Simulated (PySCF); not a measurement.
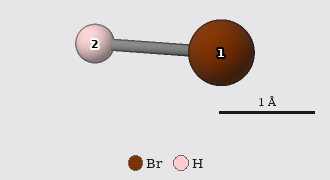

**Figure 1.** The input geometry (ball-and-stick view, seen at a tilt; atoms are numbered from 1 in the order of the input). Bond lengths as drawn: Br–H 1.43 Å.

## Run report: HBr, geometry relaxation

System: HBr.
Method: RKS PBE0-D4/def2-TZVP, density fitting (PySCF 2.14.0).

**Input file**
```python
import json, numpy as np
from pyscf import gto, scf, dft, mp, cc
EV, BOHR = 27.211386245988, 0.529177210903
mol = gto.M(atom="""
Br 0.933330 1.413080 0.567969
H 1.785358 0.540430 1.306138
""", basis="def2-tzvp", charge=0, spin=0, max_memory=7225, verbose=0)
def mean_field(mol, dm=None):
    mf = dft.RKS(mol, xc="pbe0").density_fit()
    mf.conv_tol = 1e-9; mf.grids.level = 4
    mf.kernel(dm0=dm)
    if not mf.converged: mf = mf.newton().run(mf.mo_coeff, mf.mo_occ)
    assert mf.converged
    return mf
def d4(mol):
    from pyscf.dispersion.dftd4 import DFTD4Dispersion
    real = gto.M(atom=[(mol.atom_pure_symbol(i), mol.atom_coord(i)) for i in range(2)], unit='B', charge=mol.charge, spin=None, basis='def2-svp', verbose=0)
    r = DFTD4Dispersion(real, xc="pbe0", atm=True).get_dispersion(grad=True); return r["energy"], r["gradient"]
def energy_and_gradient(mol, dm=None):
    mf = mean_field(mol, dm); e, g = d4(mol)
    return mf, (mf.e_tot + e) * EV, (mf.nuc_grad_method().kernel()[:2] + g) * EV / BOHR
out = {}
# rational-function steps on a BFGS-updated Hessian; the first Hessian (eV/A^2) comes from GFN2-xTB
H = np.load("h0.npy"); x = mol.atom_coords(unit="A").ravel(); dm = old = None; trust = 0.2; steps = []
for it in range(90):
    mol.set_geom_(x.reshape(-1, 3), unit="A"); mf, e, g = energy_and_gradient(mol, dm); g = g.ravel(); dm = mf.make_rdm1()
    print(f"relax step {it + 1}: E = {e:.6f} eV, largest force component {abs(g).max():.4f} eV/A", flush=True); steps.append([e, x.reshape(-1, 3).tolist(), (-g).reshape(-1, 3).tolist()])
    if abs(g).max() < 0.008: out['converged'] = True; break
    if old is not None:
        s, z = x - old[0], g - old[1]
        if s @ z > 1e-8: H = H + np.outer(z, z) / (s @ z) - np.outer(H @ s, H @ s) / (s @ H @ s)
        trust = max(0.03, trust / 2) if e > old[2] + 1e-4 else min(0.35, trust * 1.3)
    w, V = np.linalg.eigh(H); w = np.maximum(abs(w), 0.08); f = V.T @ g; M = np.diag(np.append(w, 0.0)); M[-1, :-1] = M[:-1, -1] = f
    dx = V @ (-f / (w - np.linalg.eigvalsh(M)[0])); big = np.linalg.norm(dx.reshape(-1, 3), axis=1).max(); dx *= min(1, trust / big)
    old = (x, g, e); x = x + dx
out.update(energy=e, forces=steps[-1][2], positions=steps[-1][1], steps=steps)
out['s2'] = mf.spin_square()[0]; out['nelec'] = mol.nelec
print(f"Total energy {out['energy']:.6f} eV, <S^2> {out['s2']:.4f}")
json.dump(out, open("out.json", "w"), default=float)
```

Command:
```bash
OMP_NUM_THREADS=4 python run.py
```

**What the program printed**
```
relax step 1: E = -70054.579225 eV, largest force component 0.0796 eV/A
relax step 2: E = -70054.579466 eV, largest force component 0.0418 eV/A
relax step 3: E = -70054.579555 eV, largest force component 0.0005 eV/A
```

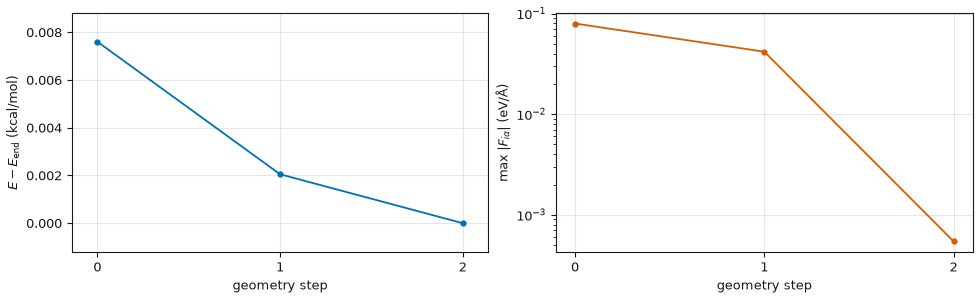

**Figure 2.** Progress of the relaxation, step by step (the first geometry is step 0 here and step 1 in the log). No atom moves by more than 0.005 Å after the best rigid fit. Among the contacts that change: Br1–H2 1.426 → 1.421 Å. The energy falls by 0.01 kcal/mol in 2 geometry steps. Largest force component: 0.08 eV/Å at the start, 0.00055 eV/Å at the end. (Atoms are counted from 1 in the order of the input.)

```
Total energy -70054.579555 eV, <S^2> 0.0000
```

**Trajectory as extended XYZ (Å, eV, eV/Å), 3 frames, from step=1 to step=3**
```
2
Properties=species:S:1:pos:R:3:forces:R:3 step=1 energy=-70054.57922
Br    0.9333    1.4131    0.5680    0.0777  -0.0796   0.0672
H     1.7854    0.5404    1.3061   -0.0777   0.0795  -0.0673
2
Properties=species:S:1:pos:R:3:forces:R:3 step=2 energy=-70054.57947
Br    0.9357    1.4106    0.5697   -0.0408   0.0417  -0.0354
H     1.7831    0.5427    1.3039    0.0408  -0.0418   0.0353
2
Properties=species:S:1:pos:R:3:forces:R:3 step=3 energy=-70054.57956
Br    0.9349    1.4114    0.5688    0.0005  -0.0005   0.0004
H     1.7839    0.5419    1.3045   -0.0005   0.0005  -0.0005
```

**Results in brief**

```json
{"quantity": "outcome", "value": "converged"}
{"quantity": "total energy", "value": "−70054.5796 eV"}
{"quantity": "largest force (length of the vector) at the end", "value": "0.001 eV/Å"}
{"quantity": "hardware", "value": "4 threads of Oxide Virtual Turin-like, 27 GiB of memory available, shared host"}
{"quantity": "wall time", "value": "3.2 s (CPU time 9.5 s)"}
{"quantity": "peak memory", "value": "0.42 GiB"}
```
